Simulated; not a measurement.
## Geometry relaxation, with input and output: WH₂O₂F₅

The run: geometry relaxation of WH₂O₂F₅, multiplicity 2. Method and program: UKS PBE/def2-SVP.

The input holds or restrains some coordinates. It belongs to a series of runs on one base structure; here: pulled along the bonds that form and break, towards end B. Figures and captions count atoms from 1; the log counts them from 0 in places.

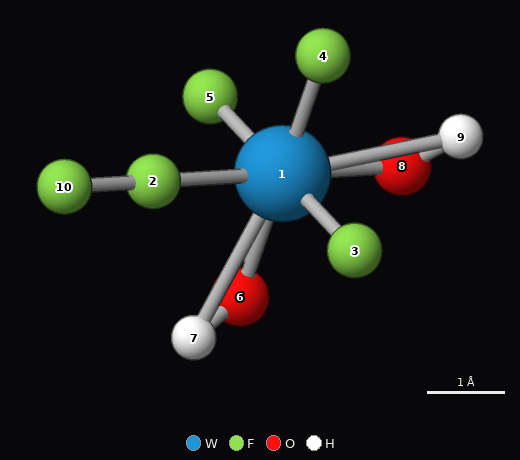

**Figure 1.** The structure as given in the input (ball-and-stick view, seen at a tilt; atoms are numbered from 1 in the order of the input). Sticks mark near contacts. Bond lengths as drawn: F–F 1.44 Å, F–W 1.85 to 2.10 Å, H–O 1.01 Å, H–W 2.47 Å and O–W 1.94 Å.

**The input**
```yaml
crystal:
  periodic: [false, false, false]
  atoms:
    - { symbol: W, position_ang: [0.0, 0.0, 0.0] }
    - { symbol: F, position_ang: [0.0, 0.0, 2.1] }
    - { symbol: F, position_ang: [1.85, 0.0, 0.0] }
    - { symbol: F, position_ang: [0.0, 1.85, 0.0] }
    - { symbol: F, position_ang: [-1.85, 0.0, 0.0] }
    - { symbol: O, position_ang: [0.0, -1.94, 0.0] }
    - { symbol: H, position_ang: [0.3816, -2.2771, 0.8723] }
    - { symbol: O, position_ang: [0.0, 0.0, -1.94] }
    - { symbol: H, position_ang: [0.5278, 0.7924, -2.2771] }
    - { symbol: F, position_ang: [0.0, 0.0, 3.54] }
magnetization:
  spin_polarized: true
  initial_magnetization: 1
basis:
  gaussian: { orbitals: def2-SVP }
hamiltonian:
  xc: pbe
relax:
  f_tol: 0.15
  max_steps: 25
  restrain:
    - { distance: [1, 9], at: 1.14, k: 30.0 }
    - { distance: [0, 1], at: 3.05, k: 30.0 }
```

Machine: 4 threads of Arm Neoverse V2, 24 GiB of memory available, shared host.

Command:
```bash
dft run input.yaml --threads 4 --pin off --max-ram 5120MiB --backend cpu --events-out ev --progress --plain --runs-dir out
```

**What the program printed**
```
The last accepted step is kept in [file] (removed where the run ends without a failure and the disk answers)
Engine: dft, aarch64-unknown-linux-gnu
Functional definition: PBE
  parameter kappa = 0.804
  parameter beta = 0.06672455060314922
  exchange = pbe_x(kappa = kappa, mu = beta*pi^2/3)
  correlation = pbe_c(beta = beta)
1449 factors; their error is unknown
mean field evaluation 1: about -19487.0802 eV, gradient 7.6e1 eV
mean field evaluation 2: about -19092.6931 eV, gradient 2.7e2 eV
mean field evaluation 4: about -19464.0596 eV, gradient 1.0e2 eV
mean field evaluation 8: about -19508.5729 eV, gradient 7.0e-1 eV
mean field evaluation 16: about -19503.1327 eV, gradient 2.6e1 eV
mean field evaluation 32: about -19499.1383 eV, gradient 2.0e1 eV
mean field -19508.49505641 eV, -716.9239699902 hartree, gradient 2.4e-5 eV, S^2 0.752668; 6 other end points of the search recorded, 0 dependent functions left out
the calculation of the forces begins
reference -19508.49512918 eV, -716.9239726644 hartree; 39, 38 occupied and 101, 102 virtual orbitals, 1449 factors
relax step   1: F+E_penalty+E_count = -19508.49505641 eV  Δ(F+E_penalty+E_count) = +0.000e0 eV  max|allowed force component| = 1.139e1 eV/Å  E_restraint = 14.88750000 eV  max|allowed force component, restraints' pulls added| = 3.024e1 eV/Å  Δτ_max = 0.0000 Å  (241 SCF iters, accepted)
  distance F 1 - F 9 = 1.4400 Å
  distance W 0 - F 1 = 2.1000 Å
these checks for a lower state are left out or cut short: starts, cluster_reference, orbital_swaps, neighbouring_geometries, increment
1449 factors; their error is unknown
mean field evaluation 64: about -19508.1837 eV, gradient 1.7e-1 eV
mean field -19508.18428804 eV, -716.9125494633 hartree, gradient 1.6e-5 eV, S^2 0.752916; 0 other end points of the search recorded, 0 dependent functions left out
[... from here on the field's lines of each further geometry are left out, up to the last ...]
relax step   2: F+E_penalty+E_count = -19508.18428804 eV  Δ(F+E_penalty+E_count) = +3.108e-1 eV  max|allowed force component| = 7.354e0 eV/Å  E_restraint = 6.55784517 eV  max|allowed force component, restraints' pulls added| = 1.858e1 eV/Å  Δτ_max = 0.1917 Å  (50 SCF iters, accepted)
relax step   3: F+E_penalty+E_count = -19507.06369114 eV  Δ(F+E_penalty+E_count) = +1.121e0 eV  max|allowed force component| = 8.558e0 eV/Å  E_restraint = 1.34754935 eV  max|allowed force component, restraints' pulls added| = 4.874e0 eV/Å  Δτ_max = 0.1946 Å  (59 SCF iters, accepted)
relax step   4: F+E_penalty+E_count = -19507.83714875 eV  Δ(F+E_penalty+E_count) = -7.735e-1 eV  max|allowed force component| = 6.052e0 eV/Å  E_restraint = 0.57463066 eV  max|allowed force component, restraints' pulls added| = 1.605e0 eV/Å  Δτ_max = 0.1963 Å  (50 SCF iters, accepted)
relax step   5: F+E_penalty+E_count = -19508.17548129 eV  Δ(F+E_penalty+E_count) = -3.383e-1 eV  max|allowed force component| = 4.334e0 eV/Å  E_restraint = 0.73145304 eV  max|allowed force component, restraints' pulls added| = 2.332e0 eV/Å  Δτ_max = 0.1944 Å  (44 SCF iters, accepted)
relax step   6: F+E_penalty+E_count = -19507.75979479 eV  Δ(F+E_penalty+E_count) = +4.157e-1 eV  max|allowed force component| = 5.783e0 eV/Å  E_restraint = 0.47978776 eV  max|allowed force component, restraints' pulls added| = 3.728e0 eV/Å  Δτ_max = 0.1951 Å  (45 SCF iters, rejected (line search))
relax step   7: F+E_penalty+E_count = -19507.93320273 eV  Δ(F+E_penalty+E_count) = +2.423e-1 eV  max|allowed force component| = 5.842e0 eV/Å  E_restraint = 0.42108212 eV  max|allowed force component, restraints' pulls added| = 1.228e0 eV/Å  Δτ_max = 0.0930 Å  (46 SCF iters, accepted)
relax step   8: F+E_penalty+E_count = -19508.03292044 eV  Δ(F+E_penalty+E_count) = -9.972e-2 eV  max|allowed force component| = 5.575e0 eV/Å  E_restraint = 0.47874305 eV  max|allowed force component, restraints' pulls added| = 4.897e-1 eV/Å  Δτ_max = 0.0958 Å  (42 SCF iters, accepted)
relax step   9: F+E_penalty+E_count = -19508.26088239 eV  Δ(F+E_penalty+E_count) = -2.280e-1 eV  max|allowed force component| = 4.075e0 eV/Å  E_restraint = 0.68284786 eV  max|allowed force component, restraints' pulls added| = 1.835e0 eV/Å  Δτ_max = 0.1470 Å  (42 SCF iters, accepted)
relax step  10: F+E_penalty+E_count = -19508.32051249 eV  Δ(F+E_penalty+E_count) = -5.963e-2 eV  max|allowed force component| = 3.431e0 eV/Å  E_restraint = 0.72119342 eV  max|allowed force component, restraints' pulls added| = 1.938e0 eV/Å  Δτ_max = 0.1779 Å  (44 SCF iters, accepted)
relax step  11: F+E_penalty+E_count = -19508.18660718 eV  Δ(F+E_penalty+E_count) = +1.339e-1 eV  max|allowed force component| = 3.967e0 eV/Å  E_restraint = 0.49414051 eV  max|allowed force component, restraints' pulls added| = 6.085e-1 eV/Å  Δτ_max = 0.2000 Å  (45 SCF iters, accepted)
relax step  12: F+E_penalty+E_count = -19508.18723111 eV  Δ(F+E_penalty+E_count) = -6.239e-4 eV  max|allowed force component| = 3.489e0 eV/Å  E_restraint = 0.46812784 eV  max|allowed force component, restraints' pulls added| = 2.880e-1 eV/Å  Δτ_max = 0.1999 Å  (42 SCF iters, accepted)
relax step  13: F+E_penalty+E_count = -19508.18840640 eV  Δ(F+E_penalty+E_count) = -1.175e-3 eV  max|allowed force component| = 3.502e0 eV/Å  E_restraint = 0.45890492 eV  max|allowed force component, restraints' pulls added| = 1.641e-1 eV/Å  Δτ_max = 0.0924 Å  (37 SCF iters, accepted)
the calculation of the forces begins
reference -19508.18814844 eV, -716.9126913302 hartree; 39, 38 occupied and 101, 102 virtual orbitals, 1449 factors
relax step  14: F+E_penalty+E_count = -19508.18807713 eV  Δ(F+E_penalty+E_count) = +3.293e-4 eV  max|allowed force component| = 3.644e0 eV/Å  E_restraint = 0.45348039 eV  max|allowed force component, restraints' pulls added| = 1.114e-1 eV/Å  Δτ_max = 0.0701 Å  (37 SCF iters, accepted)
  distance F 1 - F 9 = 1.3138 Å
  distance W 0 - F 1 = 3.0454 Å
1449 factors; their error is unknown
mean field evaluation 192: about -19508.1881 eV, gradient 6.3e-2 eV
```

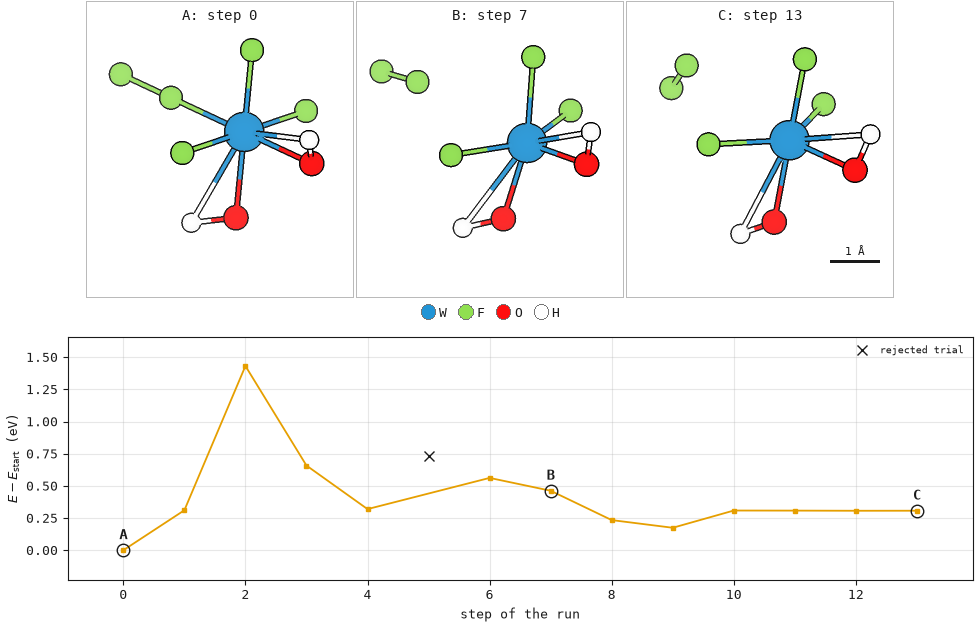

**Figure 2.** Frames of the restrained relaxation (ball-and-stick view, seen at an oblique angle) above the curves, on which the letters mark them (the first geometry is step 0 here and step 1 in the log).

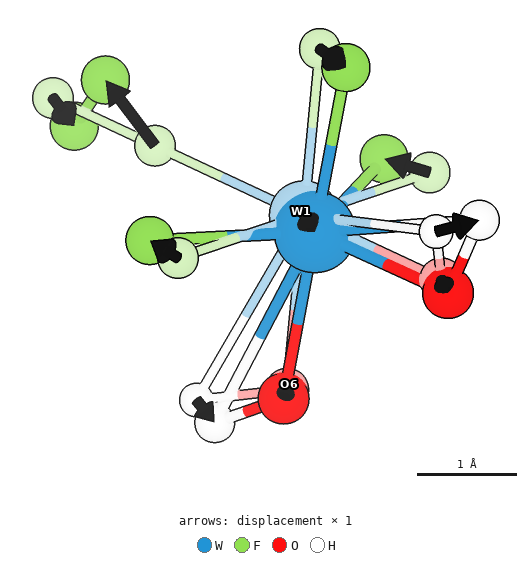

**Figure 3.** Start (faint) and end (solid) with the displacements as black arrows, at true length (ball-and-stick view, seen at an oblique angle). The two geometries are laid on each other by the best rigid fit. Over 13 geometry steps the energy rises by 0.307 eV. Largest force component: 11 eV/Å at the start, 3.6 eV/Å at the end. The line search rejected the trial step at point 5 (counted from 0) and went back. The atom that moves furthest after the best rigid fit is F2 (0.84 Å). Largest moves by element: F 0.84 Å, H 0.47 Å, W 0.29 Å, O 0.23 Å. Among the contacts that change: W1–F2 2.100 → 3.045 Å, W1–H7 2.468 → 2.637 Å, F2–F10 1.440 → 1.314 Å, W1–F4 1.850 → 1.939 Å. Bonds break: W1–F2 (2.10 → 3.05 Å). Among the angles that change: W1–O6–H7 109.5° → 128.7°, W1–H7–O6 47.8° → 34.4°. (Atoms are counted from 1 in the order of the input.)

```
mean field -19508.18807713 eV, -716.9126887098 hartree, gradient 2.2e-5 eV, S^2 0.752569; 4 other end points of the search recorded, 0 dependent functions left out
the calculation of the forces begins
reference -19508.18814844 eV, -716.9126913302 hartree; 39, 38 occupied and 101, 102 virtual orbitals, 1449 factors
Total energy: -19508.18814844 eV, -716.9126913302 hartree
Atom 0 at     0.107332    -0.059877    -0.265880 Å, force     0.104344     0.138056     0.195168 eV/Å
Atom 1 at     0.176621     0.535524     2.719996 Å, force     1.953578     3.598867    -3.258062 eV/Å
Atom 2 at     1.856615     0.020624     0.390517 Å, force    -0.010400     0.011985    -0.002096 eV/Å
Atom 3 at     0.168287     1.863978    -0.499044 Å, force    -0.011590    -0.024238     0.011019 eV/Å
Atom 4 at    -1.613778     0.080888     0.436671 Å, force    -0.032568    -0.005537    -0.004574 eV/Å
Atom 5 at     0.118872    -1.964010    -0.099566 Å, force    -0.024531    -0.081493     0.007157 eV/Å
Atom 6 at     0.214471    -2.507670     0.708733 Å, force    -0.000387     0.020683     0.006191 eV/Å
Atom 7 at     0.090974    -0.045204    -2.138724 Å, force    -0.029970     0.048181    -0.076663 eV/Å
Atom 8 at     0.108174     0.888660    -2.470664 Å, force     0.006300    -0.062597     0.009266 eV/Å
Atom 9 at    -0.318166    -0.387613     3.513161 Å, force    -1.954777    -3.643907     3.112593 eV/Å
Dipole moment:    -0.002919    -0.261637     0.150695 e Å
```

**Trajectory as extended XYZ (Å, eV, eV/Å), 11 of the 14 frames kept, from step=1 to step=14**
```
10
Properties=species:S:1:pos:R:3:forces:R:3 step=1 energy=-19508.49506
W     0.0000    0.0000    0.0000   -1.4849  -3.7656  -1.7350
F     0.0000    0.0000    2.1000    0.5453   0.8812 -11.3939
F     1.8500    0.0000    0.0000    1.0776   0.2025   0.3626
F     0.0000    1.8500    0.0000    0.1422   1.2587   0.3507
F    -1.8500    0.0000    0.0000   -0.6431   0.1028   0.3030
O     0.0000   -1.9400    0.0000    0.5987   0.9964   1.8790
H     0.3816   -2.2771    0.8723   -0.4580  -0.0959  -1.1391
O     0.0000    0.0000   -1.9400    1.0361   1.7213   1.2137
H     0.5278    0.7924   -2.2771   -0.6507  -0.9837  -0.0687
F     0.0000    0.0000    3.5400   -0.1633  -0.3177  10.2278
10
Properties=species:S:1:pos:R:3:forces:R:3 step=2 energy=-19508.18429
W    -0.0115   -0.0289   -0.1891   -1.1129  -2.4465   2.6851
F     0.0096    0.0149    2.2501    0.4356   0.5779  -7.3538
F     1.8575    0.0018   -0.0043    0.3585  -0.0277   0.0867
F     0.0018    1.8522   -0.0028   -0.0338   0.3643  -0.1273
F    -1.8621    0.0000   -0.0057   -0.3790   0.1575   0.3458
O     0.0028   -1.9372    0.0079    0.5220   0.5528   1.0986
H     0.3793   -2.2779    0.8654   -0.3411  -0.0672  -0.6343
O     0.0062    0.0124   -1.9826    0.8169   1.1504  -2.0826
H     0.5286    0.7934   -2.2880   -0.0724   0.0426  -0.7687
F    -0.0029   -0.0055    3.6443   -0.1939  -0.3042   6.7503
10
Properties=species:S:1:pos:R:3:forces:R:3 step=4 energy=-19507.83715
W    -0.0513   -0.1038   -0.3732   -0.2414   0.0687   2.0921
F     0.0483    0.0727    2.5944    0.3737   0.4981  -6.0515
F     1.8334   -0.0334   -0.0302   -0.5058  -0.1451  -0.2314
F    -0.0343    1.8141   -0.0783   -0.0616  -0.6466  -0.5160
F    -1.8894    0.0082    0.0204    0.2509  -0.0723   0.0556
O     0.0159   -1.9625    0.0135    0.0341   0.2284  -0.0103
H     0.3727   -2.2945    0.8601   -0.0103  -0.1788   0.0695
O     0.0599    0.0695   -2.1990    0.3441   0.3838  -0.6829
H     0.5711    0.8775   -2.4223    0.1512   0.3480  -0.5779
F    -0.0170   -0.0226    3.9099   -0.3350  -0.4843   5.8529
10
Properties=species:S:1:pos:R:3:forces:R:3 step=5 energy=-19508.17548
W    -0.0821   -0.1336   -0.3709    0.2162   0.5307   0.3226
F     0.1664    0.2133    2.6583    0.7509   0.9627  -4.3344
F     1.7961   -0.0798   -0.0577   -0.4001  -0.0137   0.0482
F    -0.0584    1.7846   -0.2071   -0.0180  -0.4659  -0.0690
F    -1.9101   -0.0371    0.0573    0.2735  -0.0336   0.0262
O     0.0064   -1.9818    0.0363   -0.0061   0.1623   0.1322
H     0.3562   -2.3354    0.8787   -0.0309  -0.1657  -0.0439
O     0.1192    0.1333   -2.2114    0.0569  -0.0071   0.0356
H     0.5942    0.9673   -2.4466   -0.0677   0.0424  -0.1087
F    -0.0784   -0.1056    3.9582   -0.7746  -1.0122   3.9912
10
Properties=species:S:1:pos:R:3:forces:R:3 step=6 energy=-19507.75980 accepted=F
W    -0.0922   -0.1499   -0.3284    0.9310   1.4541  -3.5141
F     0.0510    0.0705    2.7031    0.0932   0.1820  -5.7826
F     1.7660   -0.0905   -0.0095   -0.0072   0.0042   0.3052
F    -0.0629    1.7629   -0.2692   -0.0278  -0.1045   0.2983
F    -1.8998   -0.0575    0.0785   -0.4017   0.0105   0.2721
O     0.0029   -1.9821    0.0334    0.0130  -0.5069   0.5197
H     0.3373   -2.3852    0.8594   -0.0200  -0.2197  -0.0926
O     0.1709    0.1726   -2.2817   -0.1428  -0.1615   2.0653
H     0.6000    1.0454   -2.5118   -0.3506  -0.4842   0.3397
F     0.0362    0.0392    4.0214   -0.0871  -0.1740   5.5890
10
Properties=species:S:1:pos:R:3:forces:R:3 step=7 energy=-19507.93320
W    -0.0526   -0.1285   -0.3771    0.3177   0.2246   0.6130
F     0.1769    0.2349    2.6465    1.2961   1.5972  -5.8417
F     1.8114   -0.0869    0.0240   -0.5267  -0.0045  -0.0727
F    -0.0544    1.7901   -0.2037    0.0186  -0.3174  -0.2987
F    -1.8665   -0.0428    0.1067    0.2177   0.0041  -0.0257
O     0.0020   -1.9774    0.0538    0.0647  -0.0448   0.0137
H     0.3304   -2.3860    0.8803   -0.0681  -0.0063  -0.1092
O     0.1433    0.1228   -2.2270    0.1213   0.3407   0.0560
H     0.5194    1.0064   -2.4859   -0.1365  -0.1840   0.0023
F    -0.1006   -0.1072    3.8775   -1.3049  -1.6095   5.6629
10
Properties=species:S:1:pos:R:3:forces:R:3 step=9 energy=-19508.26088
W     0.0151   -0.1251   -0.3440    0.2233   0.1613   0.0928
F     0.2143    0.3291    2.6569    1.2305   1.6246  -4.0748
F     1.8230   -0.0644    0.1494   -0.0606   0.0312   0.1363
F     0.0208    1.7924   -0.3570    0.0473   0.1313  -0.0085
F    -1.7790   -0.0206    0.1622    0.0049  -0.0002   0.0535
O     0.0405   -1.9916    0.0279    0.0823  -0.1293   0.0665
H     0.2665   -2.4610    0.8595   -0.0917   0.0884  -0.1861
O     0.1672    0.1042   -2.1989   -0.0003   0.4207  -0.1827
H     0.3240    1.0510   -2.5033   -0.1651  -0.6538   0.3354
F    -0.1830   -0.1887    3.8423   -1.2705  -1.6742   3.7676
10
Properties=species:S:1:pos:R:3:forces:R:3 step=10 energy=-19508.32051
W     0.0597   -0.1129   -0.3223    0.2428   0.2285   0.2367
F     0.1894    0.4679    2.6665    1.1271   2.2259  -3.4309
F     1.8476   -0.0481    0.2317   -0.1025   0.0473   0.0783
F     0.0772    1.8101   -0.3814    0.0195   0.0459  -0.0641
F    -1.7255   -0.0023    0.2138    0.0332   0.0072   0.0321
O     0.0678   -1.9883    0.0163    0.0651  -0.2004   0.1034
H     0.2193   -2.4892    0.8493   -0.0804   0.1859  -0.2624
O     0.1670    0.0678   -2.1851   -0.1161   0.6473  -0.2174
H     0.2099    1.0280   -2.5052   -0.0219  -0.8640   0.4054
F    -0.2030   -0.3077    3.7115   -1.1668  -2.3235   3.1190
10
Properties=species:S:1:pos:R:3:forces:R:3 step=11 energy=-19508.18661
W     0.1244   -0.0870   -0.3008   -0.6094  -0.1045   0.1844
F     0.1119    0.4997    2.6849    1.2897   3.0185  -3.9671
F     1.8387    0.0206    0.4193    0.2950  -0.1235  -0.0040
F     0.1986    1.8298   -0.4652    0.0323   0.2581  -0.1145
F    -1.6312    0.0544    0.3018   -0.0179  -0.0179   0.1186
O     0.1173   -1.9889   -0.0982    0.1219   0.0199  -0.1473
H     0.2182   -2.5388    0.7020   -0.0351  -0.0152   0.0876
O     0.0343   -0.0046   -2.1772    0.3284  -0.2165   0.2240
H     0.1228    0.9349   -2.4565   -0.1090   0.2336  -0.1683
F    -0.2256   -0.2949    3.6852   -1.2959  -3.0525   3.7867
10
Properties=species:S:1:pos:R:3:forces:R:3 step=13 energy=-19508.18841
W     0.1133   -0.0779   -0.2647    0.0055   0.2019   0.1405
F     0.1612    0.5746    2.7082    1.8657   3.4539  -3.3641
F     1.8515    0.0015    0.4152    0.0535  -0.0089  -0.0151
F     0.1792    1.8487   -0.4917   -0.0096  -0.0387   0.0699
F    -1.6041    0.0559    0.4463   -0.0386  -0.0181  -0.0102
O     0.1284   -1.9858   -0.1357   -0.0253  -0.0133  -0.0188
H     0.2173   -2.5476    0.6597    0.0059  -0.0037   0.0436
O     0.0781   -0.0295   -2.1373    0.0110  -0.1295  -0.0442
H     0.1006    0.9090   -2.4462   -0.0040   0.0588  -0.0331
F    -0.3162   -0.3235    3.5414   -1.8642  -3.5024   3.2315
10
Properties=species:S:1:pos:R:3:forces:R:3 step=14 energy=-19508.18808
W     0.1073   -0.0599   -0.2659    0.1043   0.1381   0.1952
F     0.1766    0.5355    2.7200    1.9536   3.5989  -3.2581
F     1.8566    0.0206    0.3905   -0.0104   0.0120  -0.0021
F     0.1683    1.8640   -0.4990   -0.0116  -0.0242   0.0110
F    -1.6138    0.0809    0.4367   -0.0326  -0.0055  -0.0046
O     0.1189   -1.9640   -0.0996   -0.0245  -0.0815   0.0072
H     0.2145   -2.5077    0.7087   -0.0004   0.0207   0.0062
O     0.0910   -0.0452   -2.1387   -0.0300   0.0482  -0.0767
H     0.1082    0.8887   -2.4707    0.0063  -0.0626   0.0093
F    -0.3182   -0.3876    3.5132   -1.9548  -3.6439   3.1126
```

**Summary**

| quantity | value |
| --- | --- |
| outcome | converged under the restraints of the input |
| total energy | −19508.1881 eV |
| mean-field energy | −19508.1881 eV |
| ⟨S²⟩ | 0.753 |
| largest force (length of the vector) at the end, held atoms and coordinates included | 5.233 eV/Å |
| wall time | 55 s (CPU time 3.5 min) |
| peak memory | 0.3 GiB |
